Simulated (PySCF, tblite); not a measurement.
# CHNO: bond homolysis

Wanted: bond homolysis for CHNO (`N#CO`).

Computed with tblite 0.8.0 and PySCF 2.14.0 and routines of our own; the level stands in each step. Atoms count from 0.

## (1) The starting structure

4 atoms, charge 0, multiplicity 1; geometry from: start built from the parent or by distance geometry.

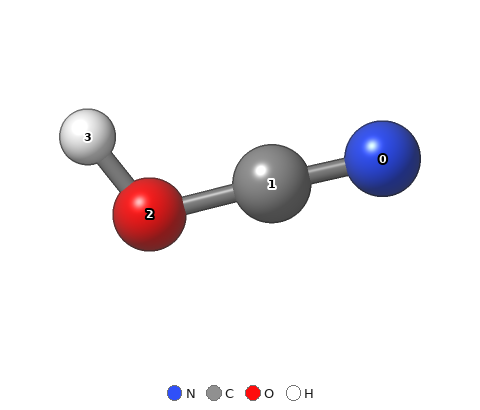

The starting geometry (nitrogen blue, carbon grey, oxygen red, hydrogen white).

## (2) Optimising the geometry with GFN2-xTB

What the job is given:

```
{"job": {"kind": "relax", "xc": "GFN2-xTB", "basis": "xTB"}, "charge": 0, "multiplicity": 1}
N      1.651900    -0.291700     0.003000
C      0.483400    -0.039500    -0.012800
O     -0.819700     0.223300     0.009500
H     -1.295200     0.117500    -0.917000
```

Run with:

```
$ OMP_NUM_THREADS=1 python redox_run.py task.json out
```

One launch serves the whole session: the jobs run in the order shown.

What it wrote:

```text
step      E/eV     max force
  0    -260.71352    6.025
  1    -260.46627   15.961
  2    -261.05758    1.788
  3    -261.07474    0.566
  4    -261.08263    0.466
  5    -261.08566    0.427
  6    -261.08705    0.122
  7    -261.08725    0.067
  8    -261.08759    0.150
  9    -261.08793    0.186
 10    -261.08815    0.112
 11    -261.08820    0.024
 12    -261.08821    0.008
```

Step by step: (the energy doesn't fall at every step)

| step | energy from step 0 (eV) | largest force (eV/Å) |
| --- | --- | --- |
| 0 | 0.0000 | 6.0246 |
| 1 | 0.2473 | 15.9614 |
| 2 | -0.3441 | 1.7880 |
| 3 | -0.3612 | 0.5661 |
| 4 | -0.3691 | 0.4657 |
| 5 | -0.3721 | 0.4272 |
| 6 | -0.3735 | 0.1215 |
| 7 | -0.3737 | 0.0668 |
| 8 | -0.3741 | 0.1499 |
| 9 | -0.3744 | 0.1860 |
| 10 | -0.3746 | 0.1122 |
| 11 | -0.3747 | 0.0236 |
| 12 | -0.3747 | 0.0083 |

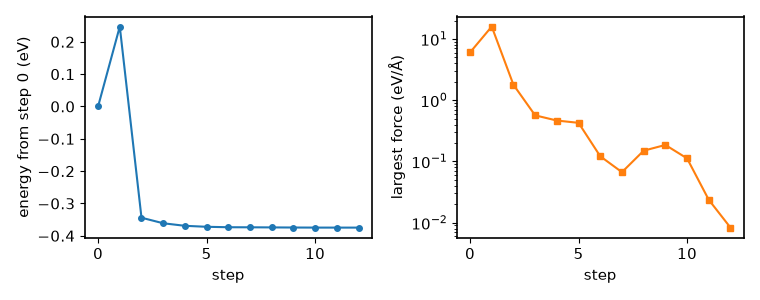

Energy and largest force along the relaxation.

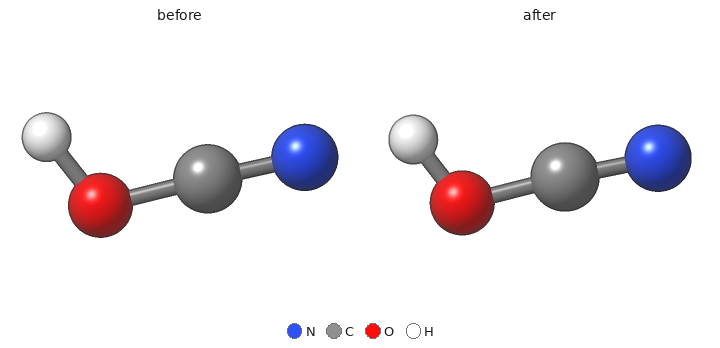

Before and after, at one scale.

Distances of close pairs at the start and the end, largest changes first:

| bond | before (Å) | after (Å) | change (Å) |
| --- | --- | --- | --- |
| O2–H3 | 1.047 | 0.965 | -0.082 |
| N0–C1 | 1.196 | 1.142 | -0.054 |
| C1–O2 | 1.330 | 1.276 | -0.053 |

The final coordinates are the input of the step that follows.

## (3) Vibrational analysis with GFN2-xTB

What the job is given:

```
{"job": {"kind": "ir", "xc": "GFN2-xTB", "basis": "xTB"}, "charge": 0, "multiplicity": 1}
N      1.576072    -0.272088    -0.002607
C      0.456762    -0.048402    -0.034957
O     -0.791523     0.216786    -0.011029
H     -1.220842     0.113250    -0.868754
```

What it wrote:

```text
mode    cm-1     km/mol
  1     449.9     30.02
  2     485.0     29.49
  3    1071.2    186.74
  4    1141.2    117.06
  5    2473.4    431.09
  6    3483.6     57.05
ZPE 54.455  H(298)-E 65.811  G(298)-E -6.221 kJ/mol  S 241.60 J/(mol K)
```

The strongest bands and the atoms that carry them (share of the mass-weighted mode):

| cm⁻¹ | km/mol | atoms |
| --- | --- | --- |
| 450 | 30.0 | C1 64 %, N0 18 %, H3 12 % |
| 485 | 29.5 | C1 72 %, N0 17 %, O2 10 % |
| 1071 | 186.7 | H3 81 %, O2 10 % |
| 1141 | 117.1 | O2 58 %, N0 32 % |
| 2473 | 431.1 | C1 63 %, N0 35 % |
| 3484 | 57.0 | H3 94 % |

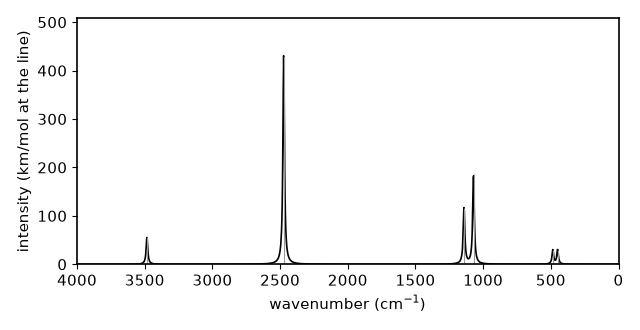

The infrared spectrum from these modes, unscaled. Lines are broadened to a width of 14 cm⁻¹ (Lorentzian).

## (4) Optimising the geometry at PBE0-D3(BJ)/def2-SVP

What the job is given:

```
{"job": {"xc": "PBE0", "basis": "def2-SVP", "d3": "d3bj", "grid": 1, "kind": "geom"}, "charge": 0, "multiplicity": 1}
N      1.576072    -0.272088    -0.002607
C      0.456762    -0.048402    -0.034957
O     -0.791523     0.216786    -0.011029
H     -1.220842     0.113250    -0.868754
```

What it wrote:

```text
step   0  E = -168.32296431  max force = 0.045502
step   1  E = -168.32406992  max force = 0.000921
step   2  E = -168.32407576  max force = 0.000209
optimisation converged
```

It took 1.6 s on 1 thread of Arm Neoverse V2, shared host.

Step by step:

| step | energy from step 0 (eV) | largest force component (eV/Å) |
| --- | --- | --- |
| 0 | 0.0000 | 2.3398 |
| 1 | -0.0301 | 0.0474 |
| 2 | -0.0302 | 0.0107 |

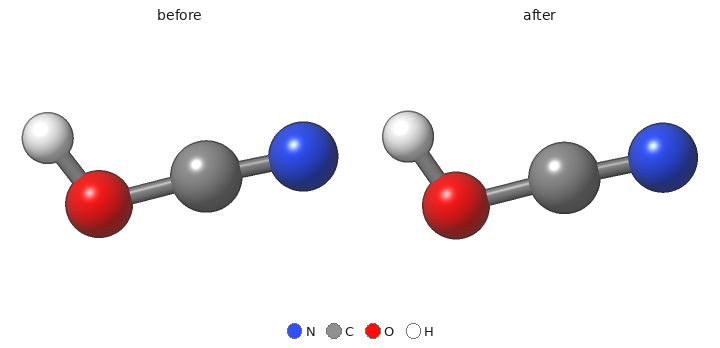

The geometry before (left) and after (right).

Close pairs (by a distance rule), those that changed most:

| bond | before (Å) | after (Å) | change (Å) |
| --- | --- | --- | --- |
| N0–C1 | 1.142 | 1.160 | +0.018 |
| C1–O2 | 1.276 | 1.290 | +0.013 |
| O2–H3 | 0.965 | 0.968 | +0.004 |

The end geometry stands in the next job.

| at the end point | value |
| --- | --- |
| point group (found at 0.08 Å tolerance) | Cs |
| rotational constants (GHz, main isotopes) | 671.8, 10.676, 10.509 |
| dipole moment (D) | 3.96 |

## (5) Harmonic vibrations (CHNO): PBE0-D3(BJ)/def2-SVP

What the job is given:

```
{"job": {"xc": "PBE0", "basis": "def2-SVP", "d3": "d3bj", "grid": 2, "kind": "hessian"}, "charge": 0, "multiplicity": 1}
N      1.585733    -0.271216     0.005015
C      0.448393    -0.045464    -0.027682
O     -0.813991     0.217060    -0.005930
H     -1.196684     0.108902    -0.888787
```

What it wrote:

```text
coarse grid: 3856 points
cycle   1  E = -168.2137923580  dE =  4.886e-01  |g| = 6.204e-01  |ddm| = 2.353e+00
cycle   2  E = -167.9950948811  dE =  2.187e-01  |g| = 1.169e+00  |ddm| = 1.183e+00
cycle   3  E = -168.2890939004  dE = -2.940e-01  |g| = 2.175e-01  |ddm| = 8.753e-01
cycle   4  E = -168.2979846211  dE = -8.891e-03  |g| = 5.268e-02  |ddm| = 1.636e-01
cycle   5  E = -168.2985351965  dE = -5.506e-04  |g| = 7.950e-03  |ddm| = 3.859e-02
cycle   6  E = -168.2985497665  dE = -1.457e-05  |g| = 1.573e-03  |ddm| = 8.442e-03
cycle   7  E = -168.2985503043  dE = -5.377e-07  |g| = 2.600e-04  |ddm| = 1.283e-03
final grid: 38784 points
cycle   8  E = -168.3240859848  dE = -5.661e-06  |g| = 5.032e-03  |ddm| = 1.216e-02
cycle   9  E = -168.3240751126  dE =  1.087e-05  |g| = 8.829e-03  |ddm| = 8.814e-03
cycle  10  E = -168.3240903918  dE = -1.528e-05  |g| = 1.714e-03  |ddm| = 6.154e-03
cycle  11  E = -168.3240910212  dE = -6.294e-07  |g| = 1.825e-04  |ddm| = 1.182e-03
cycle  12  E = -168.3240910276  dE = -6.382e-09  |g| = 3.790e-05  |ddm| = 1.613e-04
cycle  13  E = -168.3240910280  dE = -3.556e-10  |g| = 3.193e-06  |ddm| = 3.629e-05
cycle  14  E = -168.3240910280  dE = -1.421e-12  |g| = 4.572e-07  |ddm| = 3.990e-06
converged SCF energy = -168.3240910280

mode    cm-1
  1     445.8
  2     506.2
  3    1150.3
  4    1217.4
  5    2447.1
  6    3827.2
ZPE 57.384  H(298)-E 68.674  G(298)-E -3.389 kJ/mol  S 241.70 J/(mol K)
```

Run time: 7.7 s. Hardware: 1 thread of Arm Neoverse V2, shared host; peak memory 0.59 GiB.

Zero-point energy 57.38 kJ/mol (xTB gave 54.45).

## (6) Single point (CHNO): M06-2X/def2-TZVP

Geometry: PBE0-D3(BJ)/def2-SVP.

What the job is given:

```
{"job": {"kind": "sp", "xc": "M06-2X", "basis": "def2-TZVP", "grid": 3}, "charge": 0, "multiplicity": 1}
N      1.585733    -0.271216     0.005015
C      0.448393    -0.045464    -0.027682
O     -0.813991     0.217060    -0.005930
H     -1.196684     0.108902    -0.888787
```

What it wrote:

```text
coarse grid: 17952 points
cycle   1  E = -168.5630307189  dE =  5.303e-01  |g| = 6.064e-01  |ddm| = 1.751e+00
cycle   2  E = -168.4590806853  dE =  1.040e-01  |g| = 9.649e-01  |ddm| = 7.947e-01
cycle   3  E = -168.6443938668  dE = -1.853e-01  |g| = 1.261e-01  |ddm| = 4.801e-01
cycle   4  E = -168.6467193754  dE = -2.326e-03  |g| = 5.632e-02  |ddm| = 7.839e-02
cycle   5  E = -168.6473136118  dE = -5.942e-04  |g| = 7.404e-03  |ddm| = 3.032e-02
cycle   6  E = -168.6473283427  dE = -1.473e-05  |g| = 1.618e-03  |ddm| = 7.019e-03
cycle   7  E = -168.6473292180  dE = -8.753e-07  |g| = 4.304e-04  |ddm| = 1.935e-03
final grid: 51912 points
cycle   8  E = -168.6476136774  dE = -2.932e-06  |g| = 1.280e-03  |ddm| = 1.262e-02
cycle   9  E = -168.6476131182  dE =  5.592e-07  |g| = 2.143e-03  |ddm| = 1.721e-03
cycle  10  E = -168.6476140355  dE = -9.173e-07  |g| = 1.507e-04  |ddm| = 9.877e-04
cycle  11  E = -168.6476140384  dE = -2.890e-09  |g| = 1.197e-04  |ddm| = 1.326e-04
cycle  12  E = -168.6476140408  dE = -2.478e-09  |g| = 1.263e-05  |ddm| = 5.951e-05
converged SCF energy = -168.6476140408
```

Wall time 2.9 s (1 thread of Arm Neoverse V2, shared host).

## (7) Geometry optimisation with GFN2-xTB

This step treats CNO radical, labelled `N#C[O]` (the label fixes atoms and charge, not where charge and spin sit).

What the job is given:

```
{"job": {"kind": "relax", "xc": "GFN2-xTB", "basis": "xTB"}, "charge": 0, "multiplicity": 2}
N      1.602000    -0.277300    -0.000300
C      0.437700    -0.036800    -0.050700
O     -0.796500     0.209400    -0.002700
```

What it wrote:

```text
step      E/eV     max force
  0    -245.21791    6.217
  1    -245.14923   12.229
  2    -245.52526    3.103
  3    -245.55812    0.683
  4    -245.56064    0.409
  5    -245.56192    0.135
  6    -245.56242    0.114
  7    -245.56353    0.138
  8    -245.56376    0.075
  9    -245.56381    0.005
```

Step by step: (the energy doesn't fall at every step)

| step | energy from step 0 (eV) | largest force (eV/Å) |
| --- | --- | --- |
| 0 | 0.0000 | 6.2168 |
| 1 | 0.0687 | 12.2285 |
| 2 | -0.3074 | 3.1030 |
| 3 | -0.3402 | 0.6834 |
| 4 | -0.3427 | 0.4086 |
| 5 | -0.3440 | 0.1346 |
| 6 | -0.3445 | 0.1140 |
| 7 | -0.3456 | 0.1377 |
| 8 | -0.3459 | 0.0746 |
| 9 | -0.3459 | 0.0051 |

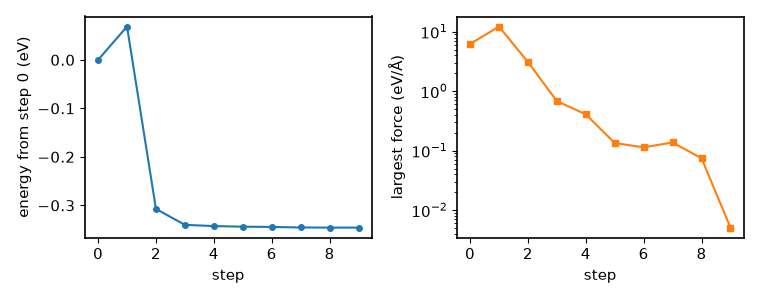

Energy and largest force along the relaxation.

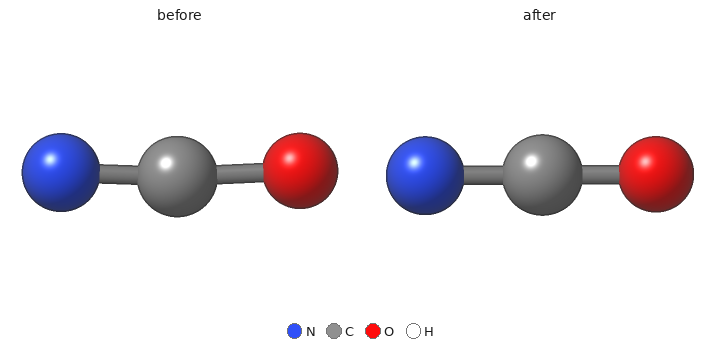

Before and after, at one scale.

Distances of close pairs at the start and the end, largest changes first:

| bond | before (Å) | after (Å) | change (Å) |
| --- | --- | --- | --- |
| C1–O2 | 1.259 | 1.162 | -0.097 |
| N0–C1 | 1.190 | 1.200 | +0.010 |

The next job starts from the end point, and lists it.

## (8) Vibrational analysis with GFN2-xTB

What the job is given:

```
{"job": {"kind": "ir", "xc": "GFN2-xTB", "basis": "xTB"}, "charge": 0, "multiplicity": 2}
N      1.578033    -0.271151    -0.015710
C      0.401970    -0.032382    -0.017921
O     -0.736906     0.198838    -0.020072
```

What it wrote:

```text
mode    cm-1     km/mol
  1     376.6     79.37
  2     376.8     79.34
  3    1378.5      8.44
  4    2220.0    283.20
ZPE 26.030  H(298)-E 36.476  G(298)-E -32.199 kJ/mol  S 230.34 J/(mol K)
```

The strongest bands and the atoms that carry them (share of the mass-weighted mode):

| cm⁻¹ | km/mol | atoms |
| --- | --- | --- |
| 377 | 79.4 | C1 71 %, N0 15 %, O2 14 % |
| 377 | 79.3 | C1 71 %, N0 15 %, O2 14 % |
| 1378 | 8.4 | N0 52 %, O2 48 % |
| 2220 | 283.2 | C1 71 %, N0 15 %, O2 14 % |

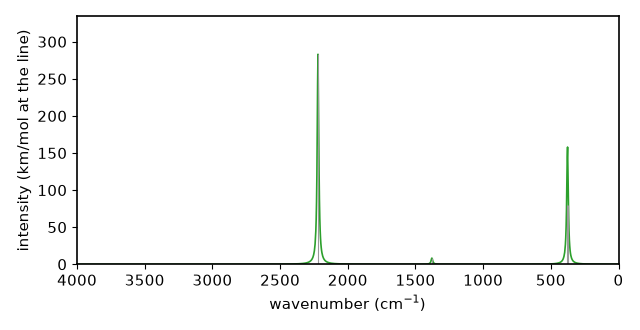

The infrared spectrum from these modes, unscaled. Lines are broadened to a width of 14 cm⁻¹ (Lorentzian).

## (9) Optimising the geometry at PBE0-D3(BJ)/def2-SVP

This step treats CNO radical, labelled `N#C[O]` (the label fixes atoms and charge, not where charge and spin sit).

What the job is given:

```
{"job": {"xc": "PBE0", "basis": "def2-SVP", "d3": "d3bj", "grid": 1, "kind": "geom"}, "charge": 0, "multiplicity": 2}
N      1.578033    -0.271151    -0.015710
C      0.401970    -0.032382    -0.017921
O     -0.736906     0.198838    -0.020072
```

What it wrote:

```text
step   0  E = -167.68702528  max force = 0.044078
step   1  E = -167.68844888  max force = 0.003007
step   2  E = -167.68845236  max force = 0.000347
optimisation converged
```

Run time: 1.7 s. Hardware: 1 thread of Arm Neoverse V2, shared host.

Along the way:

| step | energy from step 0 (eV) | largest force component (eV/Å) |
| --- | --- | --- |
| 0 | 0.0000 | 2.2666 |
| 1 | -0.0387 | 0.1546 |
| 2 | -0.0388 | 0.0178 |

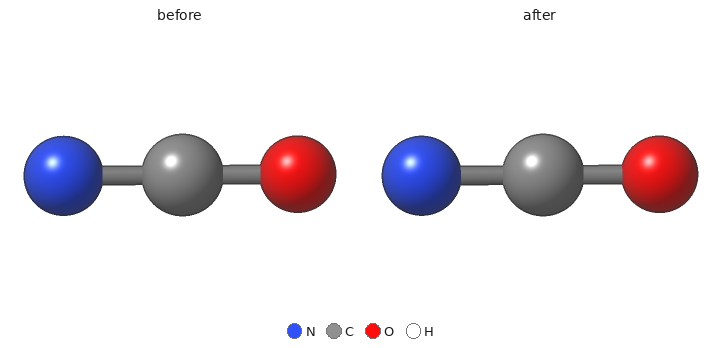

Before and after, at one scale.

Distances of close pairs at the start and the end, largest changes first:

| bond | before (Å) | after (Å) | change (Å) |
| --- | --- | --- | --- |
| N0–C1 | 1.200 | 1.225 | +0.025 |
| C1–O2 | 1.162 | 1.175 | +0.013 |

The final coordinates are the input of the step that follows.

| at the end point | value |
| --- | --- |
| point group (found at 0.08 Å tolerance) | Cinfv |
| rotational constants (GHz, main isotopes) | 11.741, 11.741 |
| dipole moment (D) | 0.75 |
| ⟨S²⟩ | 0.766 |

## (10) Harmonic vibrations (CNO radical): PBE0-D3(BJ)/def2-SVP

What the job is given:

```
{"job": {"xc": "PBE0", "basis": "def2-SVP", "d3": "d3bj", "grid": 2, "kind": "hessian"}, "charge": 0, "multiplicity": 2}
N      1.599439    -0.276935    -0.015786
C      0.398877    -0.031921    -0.018114
O     -0.752400     0.203119    -0.020348
```

What it wrote:

```text
coarse grid: 3240 points
cycle   1  E = -167.5882780854  dE =  4.519e-01  |g| = 4.211e-01  |ddm| = 1.624e+00
cycle   2  E = -167.3112099325  dE =  2.771e-01  |g| = 9.462e-01  |ddm| = 8.195e-01
cycle   3  E = -167.6511205432  dE = -3.399e-01  |g| = 1.449e-01  |ddm| = 6.107e-01
cycle   4  E = -167.6603494905  dE = -9.229e-03  |g| = 5.052e-02  |ddm| = 1.433e-01
cycle   5  E = -167.6616708669  dE = -1.321e-03  |g| = 9.621e-03  |ddm| = 3.866e-02
cycle   6  E = -167.6617796719  dE = -1.088e-04  |g| = 3.405e-03  |ddm| = 1.458e-02
cycle   7  E = -167.6618014782  dE = -2.181e-05  |g| = 1.111e-03  |ddm| = 8.327e-03
cycle   8  E = -167.6618037607  dE = -2.282e-06  |g| = 3.714e-04  |ddm| = 2.866e-03
final grid: 33408 points
cycle   9  E = -167.6884415060  dE =  8.828e-06  |g| = 6.833e-03  |ddm| = 9.235e-03
cycle  10  E = -167.6883504675  dE =  9.104e-05  |g| = 1.631e-02  |ddm| = 1.410e-02
cycle  11  E = -167.6884604741  dE = -1.100e-04  |g| = 7.247e-04  |ddm| = 1.030e-02
cycle  12  E = -167.6884607225  dE = -2.484e-07  |g| = 1.293e-04  |ddm| = 5.843e-04
cycle  13  E = -167.6884607555  dE = -3.303e-08  |g| = 8.393e-05  |ddm| = 2.785e-04
cycle  14  E = -167.6884607648  dE = -9.278e-09  |g| = 2.880e-05  |ddm| = 1.772e-04
cycle  15  E = -167.6884607657  dE = -8.777e-10  |g| = 5.666e-06  |ddm| = 6.275e-05
cycle  16  E = -167.6884607657  dE = -2.558e-11  |g| = 8.778e-07  |ddm| = 7.868e-06
converged SCF energy = -167.6884607657

mode    cm-1
  1     499.1
  2     573.8
  3    1335.6
  4    2073.8
ZPE 26.810  H(298)-E 36.563  G(298)-E -31.010 kJ/mol  S 226.64 J/(mol K)
```

Run time: 9 s. Hardware: 1 thread of Arm Neoverse V2, shared host; peak memory 0.61 GiB.

Zero-point energy 26.81 kJ/mol (xTB gave 26.03).

## (11) Single point (CNO radical): M06-2X/def2-TZVP

Geometry: PBE0-D3(BJ)/def2-SVP.

What the job is given:

```
{"job": {"kind": "sp", "xc": "M06-2X", "basis": "def2-TZVP", "grid": 3}, "charge": 0, "multiplicity": 2}
N      1.599439    -0.276935    -0.015786
C      0.398877    -0.031921    -0.018114
O     -0.752400     0.203119    -0.020348
```

What it wrote:

```text
coarse grid: 15480 points
cycle   1  E = -167.9239216512  dE =  4.869e-01  |g| = 4.303e-01  |ddm| = 1.244e+00
cycle   2  E = -167.8113659485  dE =  1.126e-01  |g| = 7.292e-01  |ddm| = 5.142e-01
cycle   3  E = -167.9991725201  dE = -1.878e-01  |g| = 8.630e-02  |ddm| = 3.141e-01
cycle   4  E = -168.0018952383  dE = -2.723e-03  |g| = 4.268e-02  |ddm| = 6.523e-02
cycle   5  E = -168.0028117100  dE = -9.165e-04  |g| = 1.104e-02  |ddm| = 2.693e-02
cycle   6  E = -168.0029320356  dE = -1.203e-04  |g| = 4.794e-03  |ddm| = 1.022e-02
cycle   7  E = -168.0029778127  dE = -4.578e-05  |g| = 1.617e-03  |ddm| = 8.357e-03
cycle   8  E = -168.0029859371  dE = -8.124e-06  |g| = 5.414e-04  |ddm| = 4.077e-03
final grid: 42104 points
cycle   9  E = -168.0033922568  dE = -3.257e-06  |g| = 9.564e-04  |ddm| = 6.910e-03
cycle  10  E = -168.0033919263  dE =  3.305e-07  |g| = 1.544e-03  |ddm| = 1.194e-03
cycle  11  E = -168.0033928520  dE = -9.257e-07  |g| = 1.669e-04  |ddm| = 7.128e-04
cycle  12  E = -168.0033929199  dE = -6.787e-08  |g| = 1.144e-04  |ddm| = 2.853e-04
cycle  13  E = -168.0033929417  dE = -2.181e-08  |g| = 6.444e-05  |ddm| = 1.682e-04
cycle  14  E = -168.0033929487  dE = -7.012e-09  |g| = 2.698e-05  |ddm| = 1.101e-04
converged SCF energy = -168.0033929487
```

Run time: 4.7 s. Hardware: 1 thread of Arm Neoverse V2, shared host.

## (12) Bond homolysis: M06-2X/def2-TZVP

This step combines the energies above: geometries from PBE0-D3(BJ)/def2-SVP, zero-point and thermal terms from PBE0-D3(BJ)/def2-SVP.

What the job is given:

```
{"job": {"kind": "bd", "cap": 8, "geom": {"xc": "PBE0", "basis": "def2-SVP", "d3": "d3bj", "grid": 1}, "hess": 1, "level": {"xc": "M06-2X", "basis": "def2-TZVP", "grid": 3}}, "charge": 0, "multiplicity": 1}
N      1.585733    -0.271216     0.005015
C      0.448393    -0.045464    -0.027682
O     -0.813991     0.217060    -0.005930
H     -1.196684     0.108902    -0.888787
```

Output (the driver's rows laid out field by field):

```text
homolysis bond by bond, M06-2X/def2-TZVP // PBE0-D3(BJ)/def2-SVP

row 1
  atoms                   2 3
  elements                O H
  length                  0.9683
  fragments               formula CNO, charge 0, multiplicity 2, smiles N#C[O], kept yes, pieces 1, point_group Cinfv, largest_spin N 0.738; formula H, charge 0, multiplicity 2, smiles [H], kept yes, pieces 1
  electronic              383.52
  zero_kelvin             352.94
  enthalpy                357.6
  free_energy             327.89

row 2
  atoms                   1 2
  elements                C O
  length                  1.2896
  fragments               formula CN, charge 0, multiplicity 2, smiles [C]#N, kept yes, pieces 1, point_group Cinfv, largest_spin C 1.005; formula HO, charge 0, multiplicity 2, smiles [OH], kept yes, pieces 1, point_group Cinfv, largest_spin O 1.029
  electronic              536.66
  zero_kelvin             514.98
  enthalpy                521.04
  free_energy             477.85
```

Wall time 37 s (1 thread of Arm Neoverse V2, shared host).

Some single points behind these values are not shown above.

Dissociation energies (kJ/mol, gas phase, 298 K for the thermal columns):

| bond | fragments | electronic | enthalpy | free energy |
| --- | --- | --- | --- | --- |
| O2–H3 | N#C[O] + [H] | 383.5 | 357.6 | 327.9 |
| C1–O2 | [C]#N + [OH] | 536.7 | 521.0 | 477.9 |

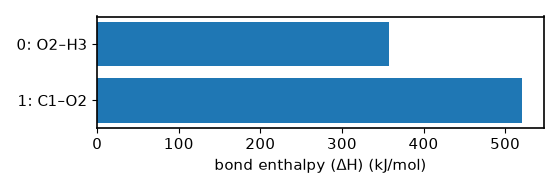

Dissociation energies, as enthalpies.

[end of part 1 of 3]
